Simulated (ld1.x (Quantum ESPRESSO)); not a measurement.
# Pseudopotential generation for iron: PAW, PBE

Do these settings give a usable potential? It is generated, then checked for transferability, scattering, ghosts and hardness.

Program: ld1.x (Quantum ESPRESSO) 7.5. Reference atom: PBE, scalar-relativistic, spherical and spin-unpolarised. All values are calculated.

## Step 1: The atom and the settings

Typed settings, in words:

```json
{
  "element": "iron (Fe, Z = 26)",
  "type": "PAW",
  "frozen core": "[Ne] 3s2",
  "valence charge": "14",
  "reference configuration": "3p6 3d6.5 4s1.5 4p0",
  "partial waves": "4s (bound): rcut 2.25, rcutus 2.85 bohr; 4s channel at 0.05 Ry: rcut 2.25, rcutus 2.85 bohr; 3p (bound): rcut 1.20, rcutus 1.45 bohr; 4p (bound, empty): rcut 1.20, rcutus 1.45 bohr; 3d (bound): rcut 1.60, rcutus 1.95 bohr; 3d channel at 1.65 Ry: rcut 1.60, rcutus 1.95 bohr; 4f channel at 0.45 Ry: rcut 2.45, rcutus 2.85 bohr; 4f channel at 1.3 Ry: rcut 2.45, rcutus 2.85 bohr",
  "local potential": "all-electron potential smoothed inside 1.30 bohr (lloc = -1)",
  "core correction": "not asked for",
  "augmentation charge": "BESSEL, radius 0.95 bohr"
}
```

An earlier all-electron run gives the scale for the radii.

All-electron outer shells of the reference configuration (PBE, scalar-relativistic, ld1.x):

```tsv
shell	level (eV)	outermost node (bohr)	outermost maximum (bohr)
2p	-695.71	–	0.18
3s	-91.55	0.33	0.70
3p	-57.65	0.30	0.72
3d	-5.48	–	0.72
4s	-4.74	1.01	2.47
4p	-1.08	1.11	3.55
```

## Step 2: The generation run

Input file Fe.in:

```
 &input
   title='Fe', zed=26., rel=1, dft='PBE', iswitch=3,
   config='[Ar] 3d6.5 4s1.5 4p0 4f-2',
   nld=4, rlderiv=3.10, eminld=-6.0, emaxld=5.0, deld=0.02
 /
 &inputp
   pseudotype=3, lpaw=.true., tm=.true., lloc=-1, rcloc=1.30,
   nlcc=.false.,
   which_augfun='BESSEL', rmatch_augfun=0.95,
   file_pseudopw='Fe.UPF', file_wfcaegen='ae.wfc', file_wfcncgen='nc.wfc', file_beta='beta', file_chi='chi', file_wfcusgen='us.wfc'
 /
8
4S  1  0   1.50   0.00  2.25  2.85  0.0
4S  1  0   0.00   0.05  2.25  2.85  0.0
3P  2  1   6.00   0.00  1.20  1.45  0.0
4P  3  1   0.00   0.00  1.20  1.45  0.0
3D  3  2   6.50   0.00  1.60  1.95  0.0
3D  3  2   0.00   1.65  1.60  1.95  0.0
4F  4  3  -2.00   0.45  2.45  2.85  0.0
4F  4  3  -2.00   1.30  2.45  2.85  0.0
 &test
   configts(1)='3p6 3d6.5 4s1.5 4p0'
 /
```

Run with:

```console
$ ld1.x < Fe.in > Fe.out
```

What the program wrote to Fe.out (without the banner and most projector matrices):

```text
     Program LD1 v.7.5
     --------------------------- All-electron run ----------------------------

     Fe
     scalar relativistic calculation

     atomic number is 26.00
     dft =PBE   lsd =0 sic =0 latt =0  beta=0.20 tr2=1.0E-14
     Exchange-correlation= PBE
                           (   1   4   3   4   0   0   0)
     mesh =1191 r(mesh) = 101.18024 a.u. xmin = -7.00 dx = 0.01250
     1 Ry =  13.60569312 eV, c = 137.03599908

     n l     nl                  e(Ry)          e(Ha)          e(eV)
     1 0     1S 1( 2.00)      -514.2313      -257.1157     -6996.4735
     2 0     2S 1( 2.00)       -60.0448       -30.0224      -816.9512
     2 1     2P 1( 6.00)       -51.1337       -25.5668      -695.7093
     3 0     3S 1( 2.00)        -6.7287        -3.3644       -91.5489
     3 1     3P 1( 6.00)        -4.2373        -2.1186       -57.6513
     3 2     3D 1( 6.50)        -0.4029        -0.2014        -5.4811
     4 0     4S 1( 1.50)        -0.3483        -0.1742        -4.7392
     4 1     4P 1( 0.00)        -0.0792        -0.0396        -1.0773

     final scf error:  5.7E-15 reached in  29 iterations

     Etot =   -2544.955774 Ry,   -1272.477887 Ha,  -34625.887276 eV

     Ekin =    2575.370869 Ry,    1287.685434 Ha,   35039.705721 eV
     Encl =   -6089.719290 Ry,   -3044.859645 Ha,  -82854.851871 eV
     Eh   =    1080.696871 Ry,     540.348435 Ha,   14703.629980 eV
     Exc  =    -111.304223 Ry,     -55.652112 Ha,   -1514.371106 eV

     normalization and overlap integrals

     s(1S/1S) =  1.000000  <r> =   0.0585  <r2> =    0.0046  r(max) =   0.0385
     s(2S/2S) =  1.000000  <r> =   0.2669  <r2> =    0.0841  r(max) =   0.2213
     s(2P/2P) =  1.000000  <r> =   0.2355  <r2> =    0.0682  r(max) =   0.1790
     s(3S/3S) =  1.000000  <r> =   0.8127  <r2> =    0.7631  r(max) =   0.6990
     s(3P/3P) =  1.000000  <r> =   0.8616  <r2> =    0.8774  r(max) =   0.7167
     s(3D/3D) =  1.000000  <r> =   1.2018  <r2> =    2.0107  r(max) =   0.7167
     s(4S/4S) =  1.000000  <r> =   3.0978  <r2> =   11.2358  r(max) =   2.4705
     s(4P/4P) =  1.000000  <r> =   4.8092  <r2> =   28.0944  r(max) =   3.5498

     ------------------------ End of All-electron run ------------------------

     --------------------- Generating PAW atomic setup --------------------

      Generating local potential from pseudized AE potential:
      Matching radius rcloc =   1.3000

      Local pseudo, rcloc= 1.306 Estimated cut-off energy=    14.61 Ry

      Computing core charge for PAW:

       r > 0.40 : true rho core
       r < 0.40 : rho core = a sin(br)/r    a=  42.83  b=   6.50

      Integrated core pseudo-charge :   5.40
      Wfc-us  4S rcutus= 2.835  Estimated cut-off energy=     5.74 Ry
      Wfc-us  4S rcutus= 2.835  Estimated cut-off energy=     6.62 Ry
      Wfc-us  3P rcutus= 1.443  Estimated cut-off energy=    40.51 Ry
      Wfc-us  4P rcutus= 1.443  Estimated cut-off energy=    75.80 Ry
      Wfc-us  3D rcutus= 1.948  Estimated cut-off energy=    30.80 Ry
      Wfc-us  3D rcutus= 1.948  Estimated cut-off energy=    26.20 Ry
      Wfc-us  4F rcutus= 2.835  Estimated cut-off energy=    17.42 Ry
      Wfc-us  4F rcutus= 2.835  Estimated cut-off energy=    18.14 Ry

     Required augmentation: BESSEL   radius:    0.950000
     Suggested rho cutoff for augmentation: 169.36 Ry

     Estimated PAW energy = -264.611306 Ryd

     The PAW screened D coefficients
     1.29329     1.07622     0.00000     0.00000     0.00000     0.00000
     0.00000     0.00000
     1.07622     0.89720     0.00000     0.00000     0.00000     0.00000
     0.00000     0.00000
     0.00000     0.00000    -2.51457    -0.03073     0.00000     0.00000
     0.00000     0.00000
     0.00000     0.00000    -0.03073    -0.13449     0.00000     0.00000
     0.00000     0.00000
     0.00000     0.00000     0.00000     0.00000    -0.84719    -0.03445
     0.00000     0.00000
     0.00000     0.00000     0.00000     0.00000    -0.03445     0.36890
     0.00000     0.00000
     0.00000     0.00000     0.00000     0.00000     0.00000     0.00000
    -0.00178    -0.00246
     0.00000     0.00000     0.00000     0.00000     0.00000     0.00000
    -0.00246    -0.00113

     The PAW descreened D coefficients (US)
    -3.27235    -2.66214     0.00000     0.00000     0.00000     0.00000
     0.00000     0.00000
    -2.66214    -2.16962     0.00000     0.00000     0.00000     0.00000
     0.00000     0.00000
     0.00000     0.00000     4.21398    -0.67708     0.00000     0.00000
     0.00000     0.00000
     0.00000     0.00000    -0.67708    -0.67724     0.00000     0.00000
     0.00000     0.00000
     0.00000     0.00000     0.00000     0.00000    11.10827     7.03527
     0.00000     0.00000
     0.00000     0.00000     0.00000     0.00000     7.03527     3.97187
     0.00000     0.00000
     0.00000     0.00000     0.00000     0.00000     0.00000     0.00000
    -0.05933    -0.02985
     0.00000     0.00000     0.00000     0.00000     0.00000     0.00000
    -0.02985     0.01579

     ------------------- End of pseudopotential generation -------------------

     [... the all-electron block is printed once more ...]


     Computing logarithmic derivative in   3.11327
     Computing logarithmic derivative in   3.11327
     Computing the partial wave expansion
     R is outside the sphere for l=    0 j= 0.00
     R is outside the sphere for l=    0 j= 0.00
     R is outside the sphere for l=    1 j= 0.00
     R is outside the sphere for l=    1 j= 0.00
     R is outside the sphere for l=    2 j= 0.00
     R is outside the sphere for l=    2 j= 0.00
     R is outside the sphere for l=    3 j= 0.00
     R is outside the sphere for l=    3 j= 0.00

     ---------------------- Testing the pseudopotential ----------------------

     Fe
     scalar relativistic calculation

     atomic number is 26.00   valence charge is 14.00
     dft = SLA  PW   PBX  PBC   lsd =0 sic =0 latt =0  beta=0.20 tr2=1.0E-14
     mesh =1191 r(mesh) = 101.18024 xmin = -7.00 dx = 0.01250

     n l     nl             e AE (Ry)        e PS (Ry)    De AE-PS (Ry)
     2 1     3P   1( 6.00)       -4.23729       -4.23730        0.00000
     3 2     3D   1( 6.50)       -0.40285       -0.40286        0.00000
     1 0     4S   1( 1.50)       -0.34832       -0.34832        0.00000
     3 1     4P   1( 0.00)       -0.07918       -0.07918       -0.00000

     eps = 2.7E-17  iter =  6

     Etot =   -2544.955774 Ry,   -1272.477887 Ha,  -34625.887276 eV
     Etotps =  -264.611304 Ry,    -132.305652 Ha,   -3600.220200 eV

     Ekin =     227.435638 Ry,     113.717819 Ha,    3094.419490 eV
     Encl =    -537.398004 Ry,    -268.699002 Ha,   -7311.672325 eV
     Ehrt =     156.655280 Ry,      78.327640 Ha,    2131.403672 eV
     Ecxc =    -111.304218 Ry,     -55.652109 Ha,   -1514.371038 eV

     ---------------------- End of pseudopotential test ----------------------
```

It took 3.8 s on 1 thread of Neoverse-V1, shared host. (Generation and the later configuration tests together.)

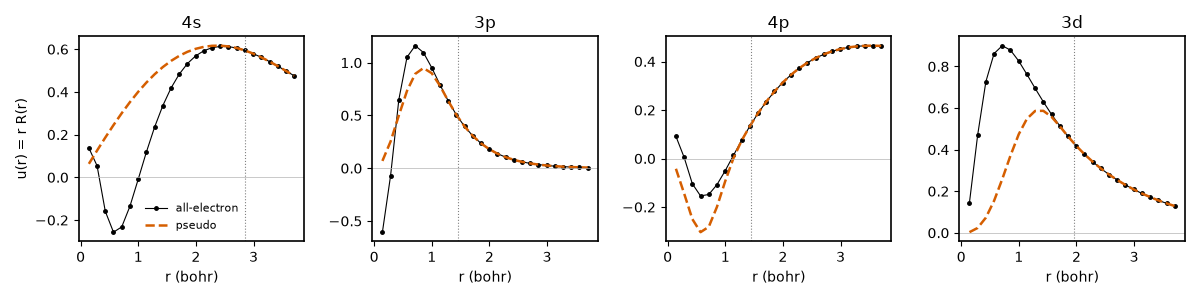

Bound waves of the atom and their pseudo partners (4s, 3p, 4p, 3d), with the matching radii dotted. The curves join 26 sampled radii, too few to resolve the innermost nodes.

[end of part 1 of 2]
